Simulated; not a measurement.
## Band gap of GeH5CI3N2 (CH(NH2)2GeI3) from density functionals to GW

What gap does each level of theory give for GeH5CI3N2 (CH(NH2)2GeI3), and in what time?

Method: density functionals, hybrids and G0W0, plane waves, PAW.

The structure was built from a prototype and need not be the compound's stable phase.

**1. Starting point**

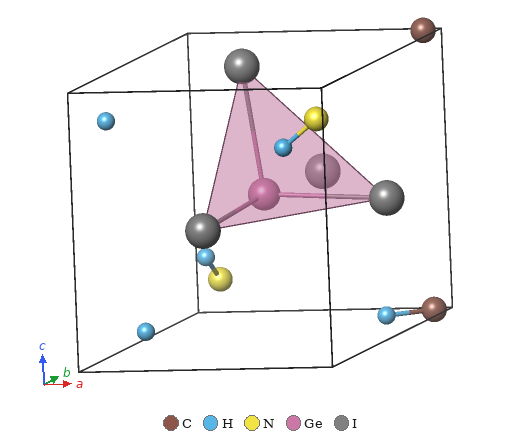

The starting structure, seen slightly off an axis (carbon brown, hydrogen blue, nitrogen yellow, germanium pink, iodine grey). Bonds to atoms that aren't drawn are left out. Some periodic images of atoms are drawn too.

As a file:

```cif
data_structure
_symmetry_space_group_name_H-M 'P1'
_symmetry_Int_Tables_number 1
_cell_length_a 6.1893
_cell_length_b 6.2560
_cell_length_c 6.2672
_cell_angle_alpha 83.527
_cell_angle_beta 81.860
_cell_angle_gamma 84.612
_cell_volume 237.94
loop_
_atom_site_label
_atom_site_type_symbol
_atom_site_symmetry_multiplicity
_atom_site_Wyckoff_symbol
_atom_site_fract_x
_atom_site_fract_y
_atom_site_fract_z
_atom_site_occupancy
C1 C 1 a 0.00358 0.04737 0.95072 1
H1 H 1 a 0.01450 0.18751 0.82973 1
N1 N 1 a 0.86970 0.90316 0.92825 1
N2 N 1 a 0.12478 0.03474 0.10781 1
H2 H 1 a 0.77439 0.92803 0.80544 1
H3 H 1 a 0.22918 0.15144 0.11035 1
H4 H 1 a 0.84952 0.76844 0.03489 1
H5 H 1 a 0.12164 0.90851 0.22680 1
Ge1 Ge 1 a 0.53341 0.55743 0.54524 1
I1 I 1 a 0.98430 0.51755 0.45804 1
I2 I 1 a 0.49733 0.00203 0.51237 1
I3 I 1 a 0.49492 0.47945 0.98930 1
```

The structure was relaxed with PBE-D3(BJ). At the settings of the band run the largest force is still 0.05 eV/Å. The runs that relaxed it are not among those shown. Spin-orbit coupling is left out unless a step names it.

The logs state that the PAW files were generated under PBE.

**2. PBE on the 4×4×4 mesh**

Levels along a band path and on the mesh show where this functional puts the band edges.

This step: DFT, PBE, plane waves, PAW; PAW set soft_1.

The input, input.yaml:

```yaml
crystal:
  lattice:
    - [6.2426137081, -0.3443275199, 0.4347831511]
    - [-0.3443275199, 6.2402452605, -0.2809554538]
    - [0.4347831511, -0.2809554538, 6.167609325]
  atoms:
    - { symbol: C, position: [-0.0492809021, 0.9526303513, 0.0035782316] }
    - { symbol: H, position: [-0.1702687633, 0.8124871798, 0.0144984382] }
    - { symbol: "N", position: [0.9282474159, 0.0968389941, 0.8696992283] }
    - { symbol: "N", position: [0.1078122436, -0.0347414838, 0.1247833199] }
    - { symbol: H, position: [0.8054394521, 1.0719696822, -0.2256096269] }
    - { symbol: H, position: [0.1103539889, 0.8485623988, 0.2291842558] }
    - { symbol: H, position: [1.0348900245, 0.2315550375, 0.8495162952] }
    - { symbol: H, position: [0.2267996913, 0.0914858156, 1.121637322] }
    - { symbol: Ge, position: [0.545235766, 0.4425746641, 0.5334087402] }
    - { symbol: I, position: [0.4580414767, 0.4824488501, -0.0157041641] }
    - { symbol: I, position: [0.5123656971, -0.0020323141, 0.4973282727] }
    - { symbol: I, position: [-0.0106998495, 0.5205528182, 0.4949196644] }
kpoints:
  mp_grid: { grid: [4, 4, 4] }
  band_path:
    path:
      - [[0.0, 0.0, 0.0], [0.5, 0.0, 0.0], [0.5, 0.5, 0.0], [0.0, 0.0, 0.0], [0.5, 0.5, 0.5], [0.5, 0.0, 0.0]]
      - [[0.5, 0.5, 0.0], [0.5, 0.5, 0.5]]
    npoints: 10
hamiltonian:
  xc: pbe
  pseudopotentials: { kind: paw, paw: { folder: soft_1 } }
scf:
  occupations: { method: fermi_dirac, width: 0.02 }
  n_extra_bands: 8
output:
  eigenvalues: true
  forces: true
  stress: true
  write_density: true
  write_potential: true
  elf: true
  volumetric_format: npy
```

Started as:

```sh
dft run input.yaml --threads 2 --pin off --max-ram 92160MiB --backend cuda --events-out ev --progress --plain --runs-dir out --devices 1 --max-vram 13GiB
```

Numbers of over 12 decimals in the logs are rounded to 6 here.

The log of the run:

```text
scf.n_extra_bands = 8 over 42 filled bands (N_el = 84.0): the run solves 50 bands
GPUs: using 1 of 1 available (devices: 1).
Engine: dft, x86_64-unknown-linux-gnu
Pseudopotentials: kind: paw
Pseudopotential: C, paw, valence charge 4, recommended cutoff 420 eV (normal), soft_1/C.paw
Pseudopotential: H, paw, valence charge 1, recommended cutoff 420 eV (normal), soft_1/H.paw
Pseudopotential: N, paw, valence charge 5, recommended cutoff 420 eV (normal), soft_1/N.paw
Pseudopotential: Ge, paw, valence charge 14, recommended cutoff 420 eV (normal), soft_1/Ge.paw
Pseudopotential: I, paw, valence charge 17, recommended cutoff 420 eV (normal), soft_1/I.paw
Functional definition: PBE
  parameter kappa = 0.804
  parameter beta = 0.066725
  exchange = pbe_x(kappa = kappa, mu = beta*pi^2/3)
  correlation = pbe_c(beta = beta)
device memory: the entry about to start is reckoned to put 3.5 GiB on a device that reports 59.9 GiB free (of which the cap on the GPU budget leaves the run 13.0 GiB)
GPU FFT provider: cuFFT
GPU libraries: cuBLAS 13.8.2, cuFFT 12.4.0, cuSOLVER 12.3.4
Crystal: 12 atoms, lattice volume = 237.942 Å³
Basis set: ecut = 420 eV, 4659 PW (Γ), exchange–correlation on 90×90×90 points (8 copies of the dense FFT grid, shifted against one another)
Bands: 50, of which v1, the nominal top of the filled ones, is band 42 counted from 1 (41 counted from 0)
Symmetry: 1 space group operations
Space group: P1 (ITA 1), of the structure as read, at distance tolerance 6.2e-5 Å
k-points: 36 of 64 (time reversal used)
Non-local potential: C, projectors of the file, l = 0: 2, l = 1: 2, l = 2: 1
Non-local potential: H, projectors of the file, l = 0: 2, l = 1: 1
Non-local potential: N, projectors of the file, l = 0: 2, l = 1: 2, l = 2: 1
Non-local potential: Ge, projectors of the file, l = 0: 2, l = 1: 2, l = 2: 3, l = 3: 1
Non-local potential: I, projectors of the file, l = 0: 2, l = 1: 2, l = 2: 2, l = 3: 1
PAW form: soft (Blöchl's): semilocal exchange-correlation on the pseudo side does not see the compensation charge
PAW one-centre angular grid: C, 110 points (default); XC on 64 Gauss nodes
PAW one-centre angular grid: H, 110 points (default); XC on 64 Gauss nodes
PAW one-centre angular grid: N, 110 points (default); XC on 64 Gauss nodes
PAW one-centre angular grid: Ge, 590 points (default); XC on 64 Gauss nodes
PAW one-centre angular grid: I, 590 points (default); XC on 64 Gauss nodes
Initial density: superposition of atomic densities (chi_scale 0.1, normalization cell), built separately for each of the 2 bonded fragments (scf.initial_density.interfragment_charge_transfer: auto; true builds it for the cell as a whole; a typed value also counts as a typed key of the start: scf.initial_density.chi_scale says what that changes, if anything)
Initial wavefunctions: pseudopotential atomic-orbital guess
GPU buffer pool allocated for 91125 grid points (all kernels)
GPU transforms: local potential and band sums: pruned to the plane-wave sphere, on 45×45×45
Functional: x = pbe(κ = 0.804, μ = 0.219515), c = pbe(β = 0.066725)
SCF iter   1: F=—  HF=-27938.839107 eV  |F-HF|=—  |Δ(HF+E_count)|=         —  Δρ=6.61e-2  dr2=9.83e0  ethr=3.10e-3  ⟨swp⟩=9.4  Hψ=8088  notcnv=0
preconditioner: auto → Resta (q_TF=auto, 2.294 Å⁻¹)  ε∞=3.2  [insulator: Δε(μ)=1.207 eV  Ē_g=10.218 eV  σ=0.020 eV  W_gap=1.00  n_scr=50 (ndim 8)  ℏωp=15.2 eV  f_vac=0.077  D(μ)=0.00/eV (n_scr^D=0)  ε∞_Penn≈3.2]
SCF iter   2: F=—  HF=-27936.263786 eV  |F-HF|=—  |Δ(HF+E_count)|=    2.58e0  Δρ=2.90e-2  dr2=1.30e0  ethr=3.10e-3  ⟨swp⟩=3.2  Hψ=3388  notcnv=0  defer=128
SCF iter   3: F=—  HF=-27935.986907 eV  |F-HF|=—  |Δ(HF+E_count)|=   2.77e-1  Δρ=1.07e-2  dr2=2.06e-1  ethr=1.54e-3  ⟨swp⟩=3.0  Hψ=3076  notcnv=0  defer=128
SCF iter   4: F=—  HF=-27935.965313 eV  |F-HF|=—  |Δ(HF+E_count)|=   2.16e-2  Δρ=2.38e-3  dr2=1.39e-2  ethr=2.45e-4  ⟨swp⟩=3.0  Hψ=2788  notcnv=0  defer=128
SCF iter   5: F=—  HF=-27935.972105 eV  |F-HF|=—  |Δ(HF+E_count)|=   6.79e-3  Δρ=7.59e-4  dr2=1.65e-3  ethr=1.66e-5  ⟨swp⟩=2.0  Hψ=2845  notcnv=0  defer=128
SCF iter   6: F=—  HF=-27935.974371 eV  |F-HF|=—  |Δ(HF+E_count)|=   2.27e-3  Δρ=2.33e-4  dr2=1.65e-4  ethr=1.97e-6  ⟨swp⟩=2.1  Hψ=2792  notcnv=0  defer=128
SCF iter   7: F=—  HF=-27935.974412 eV  |F-HF|=—  |Δ(HF+E_count)|=   4.17e-5  Δρ=7.72e-5  dr2=1.94e-5  ethr=1.97e-7  ⟨swp⟩=2.0  Hψ=2656  notcnv=0  defer=128
SCF iter   8: F=—  HF=-27935.974531 eV  |F-HF|=—  |Δ(HF+E_count)|=   1.18e-4  Δρ=2.56e-5  dr2=2.79e-6  ethr=2.31e-8  ⟨swp⟩=2.0  Hψ=2652  notcnv=0  defer=128
SCF iter   9: F=—  HF=-27935.974534 eV  |F-HF|=—  |Δ(HF+E_count)|=   3.99e-6  Δρ=1.28e-5  dr2=4.59e-7  ethr=3.33e-9  ⟨swp⟩=2.0  Hψ=2464  notcnv=0  defer=128
SCF iter  10: F=—  HF=-27935.974535 eV  |F-HF|=—  |Δ(HF+E_count)|=   3.74e-7  Δρ=7.65e-6  dr2=1.47e-7  ethr=1.19e-10  ⟨swp⟩=23.1  Hψ=17255  notcnv=0
SCF iter  11: F=-27935.974535 eV  HF=-27935.974535 eV  |F-HF|=1.64e-8  |Δ(HF+E_count)|=   4.58e-8  Δρ=1.59e-6  dr2=9.57e-9  ethr=1.19e-10  ⟨swp⟩=13.2  Hψ=18165  notcnv=0
SCF 1 converged in 11 iterations: F = -27935.974535 eV  dr2 = 9.57e-9
[...]
device memory: the entry about to start is reckoned to put 2.6 GiB on a device that reports 59.7 GiB free (of which the cap on the GPU budget leaves the run 13.0 GiB)
NSCF: frozen V_eff on 62 k-points
SCF converged after 11 iterations
Free energy (F): -27935.974535 eV
Harris-Foulkes:  -27935.974535 eV  (|F-HF|=1.64e-8)
Internal energy: -27935.974535 eV  (E = F + TS)
E sigma→0 (E₀):  -27935.974535 eV
Fermi energy:    4.273538 eV
--- Per-component energies (eV) ---
  E_band       = -1575.253252
  E_kinetic    = 982.182368
  E_local      = -10863.016075  (includes V_loc(G=0)·N_el)
  E_nonlocal   = 654.533032
  E_hartree    = 4813.518663
  E_xc         = -602.009111
  E_vxc        = -658.405176  (∫ρ·V_xc dr)
  E_paw        = -16717.723532  (= ΣΔE_a)
  E_vpaw       = -1317.573693  (= ΣTr[D̂ρ^β])
  E_aug_tail   = -0.010719  (compensation charges beyond the density's cutoff)
  E_ewald      = -6203.449161
  E_smearing   = -0.000000  (= −TS)
  E_closure    = 0.000000  (closes the sum)
  Σ components = -27935.974535   (vs F -27935.974535, Δ=0.00e0)
--- Forces (eV/Å), atoms counted from 1 ---
  atom   1  C      0.00005433     0.00246669     0.00002593
  atom   2  H      0.00610239     0.00610868     0.00042119
  atom   3  N      0.00495248    -0.00648214     0.01072052
  atom   4  N     -0.00367746     0.00212076    -0.00833207
  atom   5  H      0.00585577    -0.00282267     0.00590731
  atom   6  H     -0.00557702     0.00168401    -0.00642446
  atom   7  H     -0.00343912    -0.00414037     0.00110833
  atom   8  H     -0.00893883    -0.00540037    -0.00364881
  atom   9  Ge    -0.02551358     0.03648581    -0.02344781
  atom  10  I      0.01940933    -0.01018201     0.00534989
  atom  11  I      0.01029288    -0.01035277     0.01335385
  atom  12  I      0.00049991    -0.00944677     0.00495851
  max |Σ_I F_I| component: 3.88e-5 eV/Å
--- Stress (GPa, compression-positive) ---
        0.997422      -0.005677      -0.052968
       -0.005686       0.979202       0.025903
       -0.052960       0.025911       0.963594
  P = ⅓ Tr σ = 0.9801 GPa (9.801 kbar)
--- Band table (eV; the first three rows and the last of 36) ---
  k-point 0: bands = [... 38 lower, 2.2234, 2.4261, 2.5651, 2.6699, 6.4918, 6.8285, 7.5660, 7.6973, ... 4 higher]
  k-point 1: bands = [... 38 lower, 2.1988, 2.3082, 2.4831, 2.5520, 6.5213, 6.7528, 7.3649, 7.9597, ... 4 higher]
  k-point 2: bands = [... 38 lower, 2.0223, 2.1360, 2.4990, 2.8468, 5.9750, 6.5471, 7.3064, 8.1397, ... 4 higher]
  k-point 35: bands = [... 38 lower, 2.6059, 2.8506, 2.8823, 3.4846, 5.0625, 5.3958, 5.6286, 6.5991, ... 4 higher]
```

It took 12 s on 1 × NVIDIA H100 80GB HBM3 (shared by 6 runs) with 2 threads of AMD EPYC 7R13 (Zen 3), shared host; peak memory 1.1 GiB.

The column dr2 measures how far the density is from self-consistency, as an energy; F and HF (Harris–Foulkes) agree once it is small.

This step gave:

```yaml
pressure: 0.9801 GPa
filled_bands: 42
gap: 1.577 eV
valence_top_at: R
conduction_bottom_at: k = (0.500, 0.500, 0.450)
least_direct_gap: 1.578 eV
```

Over mesh and path the gap is 1.577 eV, from k = (0.500, 0.500, 0.500) to k = (0.500, 0.500, 0.450), and equal within 1 meV to the least direct gap at k = (0.500, 0.500, 0.500).

**3. PBE+SOC on the 4×4×4 mesh**

This run has two-component orbitals with spin-orbit coupling.

This step: DFT, PBE with spin-orbit coupling, plane waves, PAW; PAW set soft_1.

input.yaml, as its differences from that of step 2:

```diff
@@ -22,11 +22,17 @@
     path:
-      - [[0.0, 0.0, 0.0], [0.5, 0.0, 0.0], [0.5, 0.5, 0.0], [0.0, 0.0, 0.0], [0.5, 0.5, 0.5], [0.5, 0.0, 0.0]]
-      - [[0.5, 0.5, 0.0], [0.5, 0.5, 0.5]]
-    npoints: 10
+      - [0.0, 0.0, 0.0]
+      - [0.5, 0.0, 0.0]
+      - [0.5, 0.5, 0.0]
+      - [0.5, 0.5, 0.5]
+      - [0.5, 0.5, 0.45]
+    npoints: 1
 hamiltonian:
   xc: pbe
-  pseudopotentials: { kind: paw, paw: { folder: soft_1 } }
+  pseudopotentials: { kind: paw_fr, paw: { folder: soft_1 } }
 scf:
-  occupations: { method: fermi_dirac, width: 0.02 }
-  n_extra_bands: 8
+  occupations: { method: fixed }
+  n_extra_bands: 16
+magnetization:
+  noncollinear: true
+  spin_orbit: true
 output:
@@ -35,5 +41 @@
   stress: true
-  write_density: true
-  write_potential: true
-  elf: true
-  volumetric_format: npy
```

The log of the run:

```text
[...]
GPUs: using 1 of 1 available (devices: 1).
[...]
non-collinear run that drives no moment, with spin-orbit: no starting moment large enough to seed its density (crystal.atoms[].spin), no starting occupations that ask for one, no magnetisation constraint and no magnetic field, so the semilocal B_xc is pinned to zero
[...]
GPU FFT provider: cuFFT
GPU libraries: cuBLAS 13.8.2, cuFFT 12.4.0, cuSOLVER 12.3.4
Crystal: 12 atoms, lattice volume = 237.942 Å³
Basis set: ecut = 420 eV, 4659 PW (Γ), exchange–correlation on 90×90×90 points (8 copies of the dense FFT grid, shifted against one another)
Bands: 100, of which v1, the nominal top of the filled ones, is band 84 counted from 1 (83 counted from 0)
Symmetry: 1 space group operations + 1 with time reversal
[...]
k-points: 36 of 64 (time reversal used)
[...]
atom   8  H     -0.00740382    -0.00362735    -0.00290175
  atom   9  Ge    -0.04204161     0.05007969    -0.03941105
  atom  10  I      0.01711620    -0.00872458     0.02214433
  atom  11  I      0.00934638    -0.02878738     0.01258405
  atom  12  I      0.01980435    -0.00664774     0.00469671
  max |Σ_I F_I| component: 1.07e-4 eV/Å
--- Stress (GPa, compression-positive) ---
        1.045306       0.001333      -0.053744
        0.001323       1.026516       0.023958
       -0.053736       0.023966       1.006947
  P = ⅓ Tr σ = 1.0263 GPa (10.263 kbar)
--- Band table (eV; the first three rows and the last of 36) ---
  k-point 0: bands = [... 80 lower, 2.7098, 2.7098, 2.8902, 2.8902, 6.4850, 6.4850, 6.8395, 6.8395, ... 12 higher]
  k-point 1: bands = [... 80 lower, 2.5788, 2.6873, 2.7247, 2.8078, 6.5074, 6.5181, 6.7200, 6.8123, ... 12 higher]
  k-point 2: bands = [... 80 lower, 2.6119, 2.6119, 2.9718, 2.9718, 5.9930, 5.9930, 6.5387, 6.5387, ... 12 higher]
  k-point 35: bands = [... 80 lower, 3.0710, 3.0710, 3.6304, 3.6304, 5.0782, 5.0782, 5.4145, 5.4145, ... 12 higher]
[key lines of the parts left out:]
SCF converged after 10 iterations
Magnetization: |M| = 0.0000 μB,  M = (+0.0000, +0.0000, +0.0000) μB
Free energy (F): -27945.202252 eV
Fermi energy:    3.630408 eV
```

Elapsed: 15 s, on 1 × NVIDIA H100 80GB HBM3 (shared by 6 runs) with 2 threads; peak memory 1.1 GiB; 24 s of CPU time.

This step gave:

```yaml
pressure: 1.026 GPa
gap: 1.414 eV
valence_top_at: k = (0.500, 0.500, 0.450)
conduction_bottom_at: k = (0.500, 0.500, 0.450)
least_direct_gap: 1.414 eV
```

Over mesh and listed points the gap is 1.414 eV, direct, at k = (0.500, 0.500, 0.450). On the 4×4×4 mesh alone the same run gives 1.448 eV, so that mesh misses an edge of PBE+SOC: 1.448 − 1.414 = +0.034 eV. PBE+SOC against PBE: 1.414 − 1.577 = −0.163 eV. Mesh, set of files and cutoff are the same, but the valence top lies at another k point, so this need not be the shift of one pair of states. The spin-orbit run sees mesh and listed points alone, so its gap is an upper bound: the coupling can move an edge off these points, the more so as this crystal has no centre of inversion, and the change over the zone, its sign included where it is small, is not known.

**4. r2SCAN on the 4×4×4 mesh**

r2SCAN is a meta-GGA: it depends on the kinetic-energy density as well as on the density and its gradient.

This step: DFT, r2SCAN, plane waves, PAW; PAW set soft_1.

input.yaml, as its differences from that of step 3:

```diff
@@ -29,10 +29,7 @@
 hamiltonian:
-  xc: pbe
-  pseudopotentials: { kind: paw_fr, paw: { folder: soft_1 } }
+  xc: r2scan
+  pseudopotentials: { kind: paw, paw: { folder: soft_1 } }
 scf:
   occupations: { method: fixed }
-  n_extra_bands: 16
-magnetization:
-  noncollinear: true
-  spin_orbit: true
+  n_extra_bands: 8
 output:
```

The log of the run:

```text
[...]
GPUs: using 1 of 1 available (devices: 1).
[...]
GPU FFT provider: cuFFT
GPU libraries: cuBLAS 13.8.2, cuFFT 12.4.0, cuSOLVER 12.3.4
Crystal: 12 atoms, lattice volume = 237.942 Å³
Basis set: ecut = 500 eV, 6029 PW (Γ), exchange–correlation on 192×192×192 points (64 copies of the dense FFT grid, shifted against one another)
[...]
k-point 0: bands = [... 38 lower, 1.8938, 2.0915, 2.2201, 2.3317, 6.6227, 6.8899, 7.7089, 7.8523, ... 4 higher]
  k-point 1: bands = [... 38 lower, 1.8623, 1.9791, 2.1504, 2.2209, 6.6450, 6.8041, 7.4382, 8.1163, ... 4 higher]
  k-point 2: bands = [... 38 lower, 1.6711, 1.7911, 2.1562, 2.5744, 5.9989, 6.6764, 7.3783, 8.2316, ... 4 higher]
  k-point 35: bands = [... 38 lower, 2.2749, 2.5165, 2.5533, 3.3014, 5.0720, 5.4291, 5.6637, 6.7394, ... 4 higher]
[key lines of the parts left out:]
SCF converged after 10 iterations
Free energy (F): -27992.099572 eV
Fermi energy:    3.301365 eV
P = ⅓ Tr σ = -0.2891 GPa (-2.891 kbar)
```

Run time: 9.5 s. Hardware: 1 × NVIDIA H100 80GB HBM3 (shared by 6 runs) with 2 threads; peak memory 1.3 GiB; 14 s of CPU time.

This step gave:

* pressure: -0.2891 GPa
* gap: 1.771 eV
* valence top at: R
* conduction bottom at: R
* least direct gap: 1.771 eV

Over mesh and listed points the gap is 1.771 eV, direct, at k = (0.500, 0.500, 0.500). r2SCAN against PBE: 1.771 − 1.577 = +0.194 eV. The runs also differ in plane-wave cutoff (420 eV and 500 eV), and the conduction bottom lies at another k point, so how much of this comes from the functional alone is not known.

**5. HSE06 on the 2×2×2 mesh**

HSE06 mixes in a quarter of exact exchange at short range.

This step: DFT, HSE06, plane waves, PAW; PAW set soft_1.

input.yaml, as its differences from that of step 4:

```diff
@@ -19,3 +19,3 @@
 kpoints:
-  mp_grid: { grid: [4, 4, 4] }
+  mp_grid: { grid: [2, 2, 2] }
   band_path:
@@ -29,3 +29,3 @@
 hamiltonian:
-  xc: r2scan
+  xc: hse06
   pseudopotentials: { kind: paw, paw: { folder: soft_1 } }
@@ -36,3 +36 @@
   eigenvalues: true
-  forces: true
-  stress: true
```

The log of the run:

```text
[...]
GPUs: using 1 of 1 available (devices: 1).
[...]
davidson cushion auto → on  (no smearing: the cushion is to keep the highest requested band from converging to the state above it; pin scf.eigensolver.cushion to override)
[...]
GPU FFT provider: cuFFT
GPU libraries: cuBLAS 13.8.2, cuFFT 12.4.0, cuSOLVER 12.3.4
Crystal: 12 atoms, lattice volume = 237.942 Å³
Basis set: ecut = 420 eV, 4659 PW (Γ)
[...]
E sigma→0 (E₀):  -27950.435328 eV
Fermi energy:    3.070385 eV
[...]
--- Band table (eV; the first three rows and the last of 8) ---
  k-point 0: bands = [... 38 lower, 1.5501, 1.7691, 1.8938, 2.0167, 7.0655, 7.1161, 7.9301, 8.0669, ... 4 higher]
  k-point 1: bands = [... 38 lower, 1.3105, 1.4407, 1.8377, 2.2937, 6.2361, 7.1208, 7.6611, 8.5634, ... 4 higher]
  k-point 2: bands = [... 38 lower, 1.3457, 1.6391, 1.9458, 2.0792, 5.9859, 7.2127, 7.4963, 8.3387, ... 4 higher]
  k-point 7: bands = [... 38 lower, 1.9553, 2.1961, 2.2328, 3.0704, 5.2259, 5.6128, 5.8515, 7.2255, ... 4 higher]
[key lines of the parts left out:]
Free energy (F): -27950.435328 eV
```

It took 16 s on 1 × NVIDIA H100 80GB HBM3 (shared by 6 runs) with 2 threads; peak memory 1.3 GiB.

Numbers from this step:

```yaml
gap: 2.155 eV
valence_top_at: R
conduction_bottom_at: R
least_direct_gap: 2.155 eV
exact_exchange_fraction: 0.25
```

Over mesh and listed points the gap is 2.155 eV, direct, at k = (0.500, 0.500, 0.500). HSE06 against PBE: 2.155 − 1.577 = +0.578 eV. The runs also differ in mesh (4×4×4 and 2×2×2), and the conduction bottom lies at another k point, so how much of this comes from the functional alone is not known.

(Part 1 of 2 ends here.)

[Paths, hosts, dates, memory and timing lines, banners, echoed tables and standing remarks are left out of the program output.]

[Logs are printed without paths, hosts, clocks, repeated set-up lines and the standing remarks that a program may print on its own settings, such as how far it seeks lower states.]

[Runs of the session that timed out or met a known fault of the program may be left out.]

[Cells called generated may have been cut or substituted from an entry of the Crystallography Open Database or the Materials Project.]

[Hosts, paths, dates, database ids (printed as entryN), source tags and the programs' standing remarks are cut or masked in the printed files.]

[Where an RPA ε∞ is given, it is that of the G0W0 mesh and is not shown converged in it. Names of k-points follow the symmetry that the program found, which can be lower than the space group named. Band edges on a path are those of the sampled points; other points can move an edge, and change direct to indirect where valleys lie close.]

[Hybrid gaps are those of their k-mesh and are not shown converged in it.]
